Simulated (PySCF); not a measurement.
# C₅H₁₃P₂+: runs on many settings

Aim: see how C₅H₁₃P₂+ (`CC[PH2+]/C=C\PC`) answers to the choice of functional, basis, grid and SCF options.

Computed with PySCF 2.14.0, with density-fitted response routines of our own, on a single molecule in the gas phase. Atoms are numbered from 0 throughout.

## 1. The molecule as given

20 atoms, charge 1, multiplicity 1; geometry from: GFN2-xTB.

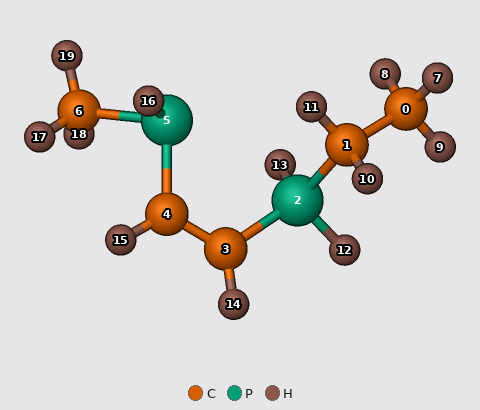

The starting geometry (carbon orange, phosphorus teal, hydrogen brown), atoms numbered; sticks join atoms by distance.

## 2. Nuclear shieldings: PBE0/pcSseg-1

Job settings and geometry (Å):

```
{"job": {"kind": "nmr", "xc": "PBE0", "basis": "pcSseg-1"}, "charge": 1, "multiplicity": 1}
C     -3.049590     0.806048     0.131191
C     -1.945473     0.156676    -0.700047
P     -0.907666    -0.879156     0.368446
C      0.451078    -1.760998    -0.397520
C      1.538640    -1.060974    -0.722300
P      1.503559     0.728737    -0.351545
C      3.212560     0.951455     0.288665
H     -3.706291     1.380386    -0.517277
H     -2.630679     1.483014     0.873289
H     -3.653011     0.057733     0.643450
H     -2.361379    -0.497612    -1.475094
H     -1.317440     0.907575    -1.188506
H     -1.752121    -1.855994     0.861241
H     -0.533710    -0.192072     1.496445
H      0.321964    -2.821973    -0.572173
H      2.408844    -1.525484    -1.168465
H      1.767292     1.113542    -1.671292
H      3.944667     0.485593    -0.369878
H      3.285443     0.515727     1.284849
H      3.418162     2.018455     0.364093
```

Method: GIAO PBE0/pcSseg-1 NMR shielding, non-relativistic, gas phase.

Started as:

```
OMP_NUM_THREADS=1 python probes_run.py task.json out
```

This one command runs all jobs of the session in turn.

Log:

```text
coarse grid: 16744 points
cycle   1  E = -880.1299463968  dE =  8.988e-01  |g| = 4.296e-01  |ddm| = 3.920e+00
cycle   2  E = -880.1158098150  dE =  1.414e-02  |g| = 4.870e-01  |ddm| = 1.023e+00
cycle   3  E = -880.1780255363  dE = -6.222e-02  |g| = 7.480e-02  |ddm| = 5.579e-01
cycle   4  E = -880.1790790769  dE = -1.054e-03  |g| = 3.964e-02  |ddm| = 8.694e-02
cycle   5  E = -880.1794659040  dE = -3.868e-04  |g| = 7.023e-03  |ddm| = 3.579e-02
cycle   6  E = -880.1794784211  dE = -1.252e-05  |g| = 2.244e-03  |ddm| = 9.558e-03
cycle   7  E = -880.1794797249  dE = -1.304e-06  |g| = 4.428e-04  |ddm| = 2.766e-03
final grid: 149728 points
cycle   8  E = -880.2228214743  dE = -3.184e-05  |g| = 8.984e-03  |ddm| = 2.925e-02
cycle   9  E = -880.2228140156  dE =  7.459e-06  |g| = 1.049e-02  |ddm| = 1.592e-02
cycle  10  E = -880.2228421032  dE = -2.809e-05  |g| = 6.556e-04  |ddm| = 9.238e-03
cycle  11  E = -880.2228421939  dE = -9.064e-08  |g| = 3.157e-04  |ddm| = 8.496e-04
cycle  12  E = -880.2228422190  dE = -2.516e-08  |g| = 5.578e-05  |ddm| = 2.926e-04
cycle  13  E = -880.2228422199  dE = -8.522e-10  |g| = 1.518e-05  |ddm| = 9.417e-05
converged SCF energy = -880.2228422199

GIAO shielding tensors (ppm)
atom      isotropic    diamagn.    paramagn.     s11        s22        s33       span
  0 C      177.130     245.883     -68.753    169.943    171.324    190.123     20.180
  1 C      162.953     257.209     -94.256    142.877    161.637    184.345     41.468
  2 P      388.974     969.519    -580.545    321.764    362.704    482.454    160.689
  3 C       60.411     265.318    -204.907    -48.758     90.761    139.230    187.988
  4 C        2.719     265.225    -262.505   -122.880    -32.914    163.953    286.833
  5 P      420.007     970.454    -550.446    361.629    425.505    472.888    111.259
  6 C      180.395     252.802     -72.407    167.351    184.032    189.803     22.453
  7 H       29.525      25.566       3.959     24.358     26.201     38.017     13.659
  8 H       30.229      28.799       1.430     25.216     28.953     36.518     11.302
  9 H       30.441      27.052       3.389     25.540     28.448     37.335     11.795
 10 H       29.099      30.588      -1.489     24.274     27.866     35.156     10.882
 11 H       28.841      32.982      -4.141     23.467     28.499     34.557     11.090
 12 H       26.232      30.123      -3.891     21.979     24.078     32.638     10.660
 13 H       25.170      30.745      -5.575     20.587     24.935     29.988      9.401
 14 H       25.073      30.993      -5.920     21.763     25.459     27.999      6.236
 15 H       23.012      31.922      -8.910     20.269     22.546     26.220      5.951
 16 H       27.206      31.829      -4.623     22.773     25.711     33.132     10.359
 17 H       29.571      28.138       1.433     24.122     27.413     37.177     13.054
 18 H       30.247      30.076       0.171     25.354     28.257     37.130     11.776
 19 H       30.022      28.164       1.858     25.048     26.770     38.247     13.199
```

Run time: 31 s. Hardware: 1 thread of INTEL XEON PLATINUM 8581C at 2.10GHz, shared host; peak memory 0.91 GiB.

Shifts follow as δ = σ(reference) − σ, with reference shieldings (ppm) from runs at the same level and on the same kind of geometry: 1H TMS 31.72, 13C TMS 186.9, 31P H3PO4 318.4. The references are single molecules in the gas phase, so shifts against H2O, NH3, PH3, H3PO4 or CFCl3 are not on the usual liquid scales and can be off by tens of ppm. Atoms listed in one row are averaged.

```
        atoms                              environment  σ (ppm)  δ (ppm)
           C4                                alkene CH      2.7    184.2
           C3                                alkene CH     60.4    126.5
           C1                      sp3 CH2 bonded to P    163.0     24.0
           C0                            methyl carbon    177.1      9.8
           C6                methyl carbon bonded to P    180.4      6.5
          H15                 hydrogen on an alkene CH    23.01     8.71
          H14                 hydrogen on an alkene CH    25.07     6.64
     H12, H13   hydrogen on a phosphorus bonded to 2 C    25.70     6.02
          H16   hydrogen on a phosphorus bonded to 2 C    27.21     4.51
     H10, H11       hydrogen on an sp3 CH2 bonded to P    28.97     2.75
H17, H18, H19  hydrogen on a methyl carbon bonded to P    29.95     1.77
   H7, H8, H9              hydrogen on a methyl carbon    30.07     1.65
           P2            phosphorus bonded to 2 C, 2 H    389.0    -70.6
           P5              phosphorus bonded to 2 C, H    420.0   -101.6
```

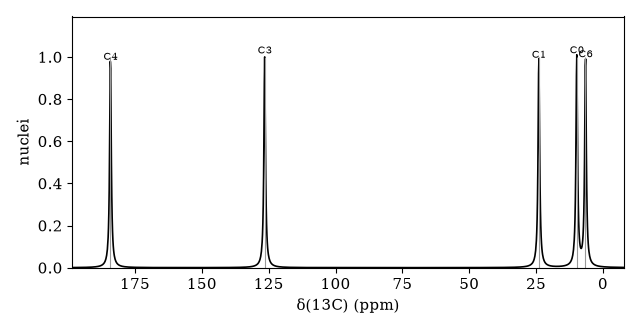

13C lines at the computed shifts, without couplings. Lines are broadened to a width of 0.71 ppm (Lorentzian).

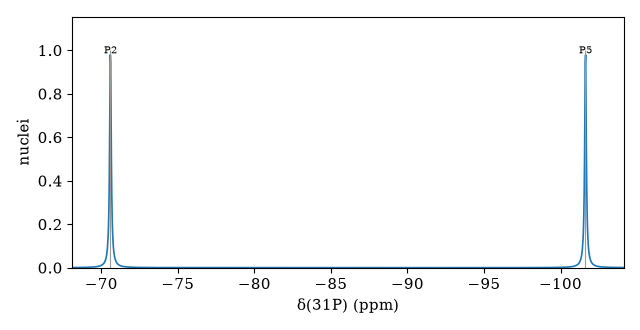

31P lines at the computed shifts, without couplings. Lines are broadened to a width of 0.12 ppm (Lorentzian).

The run also stored atomic charges by several schemes (e):

```
atoms  Mulliken    IAO  Hirshfeld  ESP fit
   C0     -0.29  -0.43      -0.09    -0.29
   C1     -0.46  -0.45      -0.07    -0.32
   P2      0.41   0.90       0.43     0.39
   C3     -0.31  -0.38      -0.07    -0.26
   C4     -0.27  -0.25      -0.03    -0.10
   P5      0.18   0.34       0.19     0.01
   C6     -0.49  -0.60      -0.14    -0.35
```

IAO charges:

C0 -0.43; C1 -0.45; P2 0.90; C3 -0.38; C4 -0.25; P5 0.34; C6 -0.60; H7 0.19; H8 0.16; H9 0.16; H10 0.19; H11 0.18; H12 0.02; H13 0.04; H14 0.20; H15 0.19; H16 0.01; H17 0.17; H18 0.17; H19 0.19

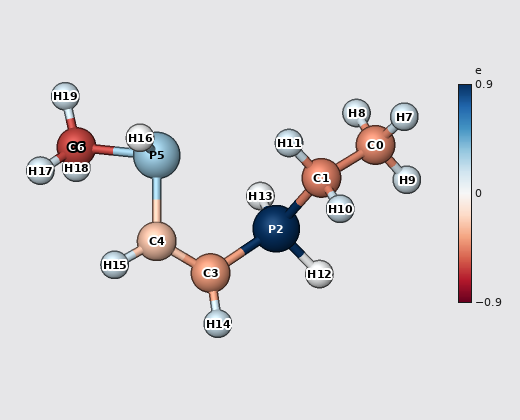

IAO charges, as colours on the atoms.

Mayer bond orders: C0–C1 1.03, C1–P2 0.97, P2–C3 1.00, C3–C4 1.85, C4–P5 0.95, P5–C6 1.02.

## 3. Excited states and response: PBE0/def2-SVPD

The job, as its differences from that of step 2:

```diff
@@ -1,2 +1,2 @@
-{"job": {"kind": "nmr", "xc": "PBE0", "basis": "pcSseg-1"}, "charge": 1, "multiplicity": 1}
+{"job": {"kind": "uv", "xc": "PBE0", "basis": "def2-SVPD", "nstates": 6, "ntriplets": 2}, "charge": 1, "multiplicity": 1}
 C     -3.049590     0.806048     0.131191
```

Method: TDDFT PBE0/def2-SVPD, vertical, gas phase, core orbitals frozen in the response.

Log:

```text
coarse grid: 16744 points
cycle   1  E = -879.7936682400  dE =  8.421e-01  |g| = 4.016e-01  |ddm| = 6.214e+00
cycle   2  E = -879.7793342706  dE =  1.433e-02  |g| = 4.610e-01  |ddm| = 1.684e+00
cycle   3  E = -879.8387708700  dE = -5.944e-02  |g| = 7.583e-02  |ddm| = 9.191e-01
cycle   4  E = -879.8399130307  dE = -1.142e-03  |g| = 3.955e-02  |ddm| = 1.773e-01
cycle   5  E = -879.8403054036  dE = -3.924e-04  |g| = 7.496e-03  |ddm| = 6.631e-02
cycle   6  E = -879.8403207214  dE = -1.532e-05  |g| = 2.114e-03  |ddm| = 2.122e-02
cycle   7  E = -879.8403219978  dE = -1.276e-06  |g| = 4.441e-04  |ddm| = 4.661e-03
final grid: 149728 points
cycle   8  E = -879.9438804530  dE = -3.378e-05  |g| = 8.847e-03  |ddm| = 1.290e-01
cycle   9  E = -879.9438731396  dE =  7.313e-06  |g| = 1.023e-02  |ddm| = 2.739e-02
cycle  10  E = -879.9439010382  dE = -2.790e-05  |g| = 6.746e-04  |ddm| = 1.527e-02
cycle  11  E = -879.9439011463  dE = -1.082e-07  |g| = 2.986e-04  |ddm| = 1.735e-03
cycle  12  E = -879.9439011692  dE = -2.287e-08  |g| = 5.511e-05  |ddm| = 5.093e-04
cycle  13  E = -879.9439011701  dE = -8.820e-10  |g| = 1.710e-05  |ddm| = 1.600e-04
converged SCF energy = -879.9439011701

Static polarisability (au): isotropic 105.197, principal 82.094 97.747 135.749

Singlet excitations
state   eV       nm        f      main configurations
  1   4.2454    292.0   0.00147   H->L 0.99
  2   5.9568    208.1   0.00807   H->L+1 0.59, H-1->L 0.37
  3   6.3601    194.9   0.13691   H-2->L 0.63, H-1->L 0.16, H->L+1 0.12
  4   6.4324    192.7   0.25148   H->L+2 0.32, H-1->L 0.31, H->L+1 0.17
  5   6.6296    187.0   0.09574   H->L+2 0.63, H-2->L 0.17
  6   7.0574    175.7   0.00316   H-1->L+1 0.92

Triplet excitations (Tamm-Dancoff, eV): 3.9644 4.1317
```

It took 42 s on 1 thread of INTEL XEON PLATINUM 8581C at 2.10GHz, shared host; peak memory 0.97 GiB.

Frontier orbitals and where they lie:

```
orbital      eV                       atoms
 HOMO−3  -14.22   C6 22 %, P5 16 %, C0 10 %
 HOMO−2  -13.77   P5 20 %, C4 18 %, C6 13 %
 HOMO−1  -12.75    C3 32 %, C4 26 %, P5 8 %
   HOMO  -11.43   P5 55 %, C6 11 %, C4 10 %
   LUMO   -5.81   C4 32 %, C3 28 %, P2 14 %
 LUMO+1   -4.33   P2 28 %, P5 19 %, C3 10 %
 LUMO+2   -3.74  P2 25 %, H13 16 %, P5 14 %
```

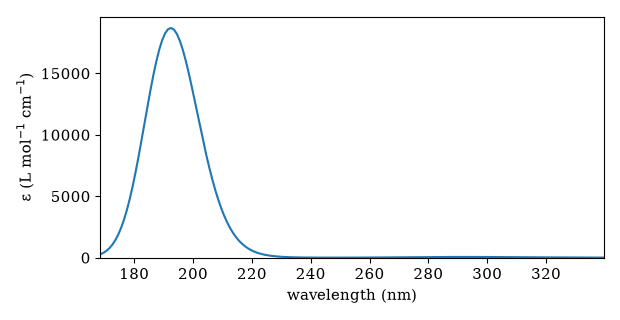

Absorption spectrum: each of the 6 states is a Gaussian band of 0.4 eV half-width at 1/e. Beyond the last state computed it falls off for lack of states.

Further results of this job:

```
           property  computed
polarisability (Å³)     15.59
 HOMO–LUMO gap (eV)      5.62
      −ε(HOMO) (eV)     11.43
```

[end of part 1 of 3]

Hardware used for the timed runs behind this: one thread of Intel Xeon Platinum 8581C. The machines were shared with other jobs.
